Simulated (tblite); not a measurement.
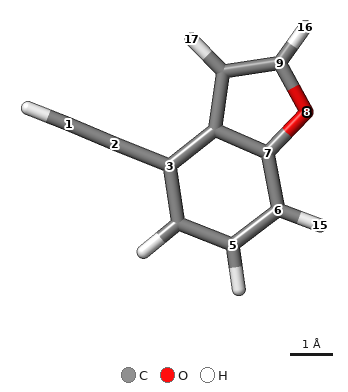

Starting structure of C10H6O. Style: stick. Shown face on.

All numbers below come from GFN2-xTB geometry optimisation, gas phase (tblite 0.8.0).

```xyz
17

C     0.2001    3.4453   -0.2723
C    -0.1135    2.2926   -0.2017
C    -0.4611    0.9063   -0.0943
C    -1.8124    0.5096   -0.1371
C    -2.1470   -0.8535   -0.0276
C    -1.1611   -1.8333    0.0888
C     0.1664   -1.3866    0.1148
O     1.2680   -2.1851    0.2396
C     2.3544   -1.3795    0.2225
C     1.9645   -0.0614    0.1012
C     0.5439   -0.0562    0.0270
H     0.4533    4.4741   -0.3403
H    -2.6076    1.2442   -0.2160
H    -3.1879   -1.1503   -0.0634
H    -1.3999   -2.8778    0.1672
H     3.3022   -1.8734    0.3193
H     2.6308    0.7970    0.0625
```

Where does the relaxation end?

The largest move after the best rigid fit is that of H16, 0.059 Å. By element the largest moves are H 0.059 Å, C 0.038 Å, O 0.016 Å. Some distances before and after: C9–C10 1.380 → 1.353 Å, C7–C11 1.386 → 1.408 Å, C2–C3 1.433 → 1.413 Å, C3–C4 1.409 → 1.389 Å. Bond angles that change, for instance: C10–C9–H16 134.2° → 131.2°, O8–C9–C10 110.1° → 112.5°, C6–C7–O8 125.4° → 127.6°. Over 19 geometry steps the energy falls by 10.3 kJ/mol.

History of the run:

| step | E − E(0), kJ/mol |
| --- | --- |
| 0 | 0.00 |
| 1 | -3.85 |
| 2 | -5.58 |
| 3 | -8.23 |
| 4 | -8.90 |
| 5 | -9.59 |
| 6 | -9.93 |
| 7 | -10.00 |
| 8 | -10.09 |
| 9 | -10.17 |
| 10 | -10.23 |
| 11 | -10.26 |
| 12 | -10.29 |
| 13 | -10.31 |
| 14 | -10.32 |
| 15 | -10.33 |
| 16 | -10.33 |
| 17 | -10.34 |
| 18 | -10.34 |
| 19 | -10.34 |

The structure at the end:

```xyz
17

C     0.1897    3.4423   -0.2721
C    -0.1106    2.2823   -0.1925
C    -0.4570    0.9158   -0.0981
C    -1.7816    0.4994   -0.1268
C    -2.1230   -0.8474   -0.0339
C    -1.1633   -1.8339    0.0912
C     0.1613   -1.4240    0.1217
O     1.2641   -2.2001    0.2395
C     2.3261   -1.3606    0.2236
C     1.9598   -0.0637    0.0991
C     0.5342   -0.0694    0.0291
H     0.4497    4.4562   -0.3417
H    -2.5611    1.2408   -0.2228
H    -3.1661   -1.1246   -0.0601
H    -1.4235   -2.8774    0.1633
H     3.2938   -1.8160    0.3101
H     2.6008    0.7925    0.0605
```

The end point in the same view:

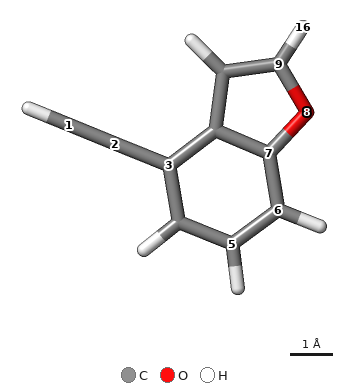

Timing: the GFN2-xTB geometry optimisation behind this (17 atoms in its input) took 0.15 s of wall time on one thread of Arm Neoverse V1, with a peak memory of 0.18 GiB. The host was shared, so the time is rough.
